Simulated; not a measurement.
# AlRh: which structure is lowest, part 3 of 4

Which of 2 starting structures gives the lowest energy for AlRh? Each is relaxed alike.

DFT PBE, scalar-relativistic, plane waves, PAW. The steps go on from the part before.

**4. Relaxing cell and atoms (candidate A)**

File input.yaml:

```yaml
crystal:
  lattice:
    - [3.0028335255, 0.0, 0.0]
    - [0.0, 3.0028335255, 0.0]
    - [0.0, 0.0, 3.0028335255]
  atoms:
    - { symbol: Al, position: [0.0, 0.0, 0.0] }
    - { symbol: Rh, position: [0.5, 0.5, 0.5] }
basis:
  ecutwfc: 420
kpoints:
  mp_grid: { grid: [18, 18, 18] }
hamiltonian:
  xc: pbe
scf:
  occupations: { method: gaussian, width: 0.1 }
output:
  forces: true
  stress: true
  eigenvalues: true
relax:
  adjacent_minimum: "off"
  f_tol: 0.01
  max_steps: 80
  cell: { stress_tol: 0.05 }
```

Started as:

```sh
$ dft run input.yaml --threads 1 --pin off --max-ram 2560MiB --backend cpu --events-out ev --progress --plain --runs-dir out
```

Standard output, cut to the lines that bear on the results:

```text
Warning: RAYON_NUM_THREADS=1 ignored (pool sized by the plan → 1); use --threads N
[...]
Pseudopotentials: kind: paw
Pseudopotential: Al, paw, valence charge 3, recommended cutoff 420 eV (normal), Al.paw
Pseudopotential: Rh, paw, valence charge 17, recommended cutoff 420 eV (normal), Rh.paw
Functional definition: PBE
[...]
Crystal: 2 atoms, lattice volume = 27.077 Å³
[...]
--- Relaxed structure (3 steps of the walk, 3 accepted, 1 SCFs on fresh bases) ---
  F+E_penalty+E_count = -6942.54423914 eV   max|allowed force component| = 4.104e-29 eV/Å   (the final SCF, on the basis selected at the relaxed cell)
  cell:  # Å, volume = 27.0347 Å³
    - [3.0012845783478315, 0.0, 0.0]
    - [0.0, 3.0012845783478315, 6.419766481290786e-35]
    - [0.0, 6.419766481290786e-35, 3.0012845783478315]
  atoms:
    - { symbol: Al, position: [5.42826906310231e-37, -6.263387378361944e-38, -2.0877957939215544e-38] }
    - { symbol: Rh, position: [0.5, 0.5, 0.5] }
```

Wall time 14 s (1 thread of Intel Xeon Platinum 8488C (Sapphire Rapids), shared host); peak memory 0.43 GiB.

Step by step:

| step | energy from step 1 (eV/cell) | largest force component (eV/Å) | pressure (GPa) | volume (Å³) |
| --- | --- | --- | --- | --- |
| 1 | 0.0000 | 0.0000 | -0.30 | 27.08 |
| 2 | -0.0001 | 0.0000 | 0.06 | 27.03 |
| 3 | -0.0001 | 0.0000 | 0.00 | 27.03 |
| 4 | 0.0000 | 0.0000 | 0.00 | 27.03 |

Step 1 is the start. Step 4 repeats the geometry before it on a plane-wave basis chosen anew for that cell, so its energy need not be comparable with the rows above.

|  | before | after | change |
| --- | --- | --- | --- |
| a (Å) | 3.003 | 3.001 | -0.1 % |
| b (Å) | 3.003 | 3.001 | -0.1 % |
| c (Å) | 3.003 | 3.001 | -0.1 % |
| volume (Å³/atom) | 13.54 | 13.52 | -0.2 % |
| shortest distance (Å) | 2.601 | 2.599 | -0.1 % |
| space group (0.01 Å) | Pm-3m | Pm-3m | same |

The run keeps the 48 symmetry operations of the start, so it could not have lowered the symmetry.

**5. Variant: occupations.width 0.025**

File input.yaml:

```yaml
crystal:
  lattice:
    - [3.0012845783, 0.0, 0.0]
    - [0.0, 3.0012845783, 0.0]
    - [0.0, 0.0, 3.0012845783]
  atoms:
    - { symbol: Al, position: [0.0, 0.0, 0.0] }
    - { symbol: Rh, position: [0.5, 0.5, 0.5] }
basis:
  ecutwfc: 420
kpoints:
  mp_grid: { grid: [18, 18, 18] }
hamiltonian:
  xc: pbe
scf:
  occupations: { method: gaussian, width: 0.025 }
output:
  forces: true
  eigenvalues: true
  stress: true
```

Started as:

```sh
$ dft run input.yaml --threads 1 --pin off --max-ram 2560MiB --backend cpu --events-out ev --progress --plain --runs-dir out
```

Standard output, cut to the lines that bear on the results:

```text
Warning: RAYON_NUM_THREADS=1 ignored (pool sized by the plan → 1); use --threads N
[...]
[... 4 set-up lines as earlier in the session ...]
[...]
Crystal: 2 atoms, lattice volume = 27.035 Å³
[...]
  atom   2  Rh     0.00000000     0.00000000     0.00000000
[...]
--- Stress (GPa, compression-positive) ---
       -0.019744      -0.000000       0.000000
        0.000000      -0.019744       0.000000
        0.000000       0.000000      -0.019744
  P = ⅓ Tr σ = -0.0197 GPa (-0.197 kbar)
--- Band table (eV; the first three rows and the last of 220) ---
  k-point 0: bands = ["-62.1698", "-30.0398", "-30.0398", "-30.0398", "5.9540", "11.8167", "11.8167", "14.9493", "14.9493", "14.9493", "21.5928", "21.5928", "21.5928", "26.0386"]
[...]
```

Run time: 2.7 s. Hardware: 1 thread of Intel Xeon Platinum 8488C (Sapphire Rapids), shared host; peak memory 0.41 GiB.

| run | ending | energy change | pressure (GPa) | gap (eV) | force (eV/Å) | cycles | time |
| --- | --- | --- | --- | --- | --- | --- | --- |
| step 4 | converged | 0 | 0.0 | 0.00 | 0.00 | - | 14 s |
| variant | converged | -0.1 meV/atom (σ→0) | 0.0 | 0.00 | 0.00 | 6 | 2.7 s |

Changing the smearing leaves the energy as it was (-0.1 meV/atom).

**6. Candidate B: CuAu (L1_0) type (P4/mmm, No. 123)**

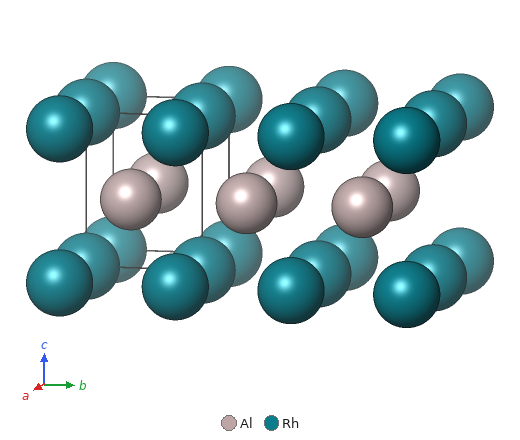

The start of candidate B, seen slightly off an axis (aluminium light grey, rhodium blue); 2×3×1 cells, with atoms on the faces drawn twice.

```xyz
2
Lattice="2.7422 0.0000 0.0000 0.0000 2.7422 0.0000 0.0000 0.0000 3.5943" Properties=species:S:1:pos:R:3 pbc="T T T"
Al    1.3711    1.3711    1.7971
Rh    0.0000    0.0000    0.0000
```

**7. Probe: one point at the start (candidate B)**

File input.yaml:

```yaml
crystal:
  lattice:
    - [2.7422134837, 0.0, 0.0]
    - [0.0, 2.7422134837, 0.0]
    - [0.0, 0.0, 3.5942583875]
  atoms:
    - { symbol: Al, position: [0.5, 0.5, 0.5] }
    - { symbol: Rh, position: [0.0, 0.0, 0.0] }
basis:
  ecutwfc: 420
kpoints:
  mp_grid: { grid: [6, 6, 6] }
hamiltonian:
  xc: pbe
scf:
  occupations: { method: gaussian, width: 0.1 }
  lower_state_search: "off"
output:
  forces: true
  stress: true
  eigenvalues: true
```

Started as:

```sh
$ dft run input.yaml --threads 1 --pin off --max-ram 2560MiB --backend cpu --events-out ev --progress --plain --runs-dir out
```

Standard output, cut to the lines that bear on the results:

```text
Warning: RAYON_NUM_THREADS=1 ignored (pool sized by the plan → 1); use --threads N
[...]
[... 4 set-up lines as earlier in the session ...]
[...]
Crystal: 2 atoms, lattice volume = 27.028 Å³
[...]
  atom   2  Rh    -0.00000000     0.00000000     0.00000000
[...]
--- Stress (GPa, compression-positive) ---
       14.054746       0.000000       0.000000
        0.000000      14.054746       0.000000
        0.000000       0.000000     -13.641300
  P = ⅓ Tr σ = 4.8227 GPa (48.227 kbar)
--- Band table (eV; the first three rows and the last of 40) ---
  k-point 0: bands = ["-62.0426", "-30.0320", "-29.7737", "-29.7737", "5.8528", "11.6242", "11.8018", "15.0174", "15.0174", "16.1310", "16.9794", "23.6280", "24.5417", "24.5417"]
[...]
```

Run time: 0.76 s. Hardware: 1 thread of Intel Xeon Platinum 8488C (Sapphire Rapids), shared host; peak memory 0.34 GiB.

Read-out: pressure 4.8 GPa, largest force 0.00 eV/Å, gap on this mesh none (metal). With stress or forces this large, a rough relaxation on a coarse mesh goes ahead of the careful one.

(Part 3 of 4 ends here.)
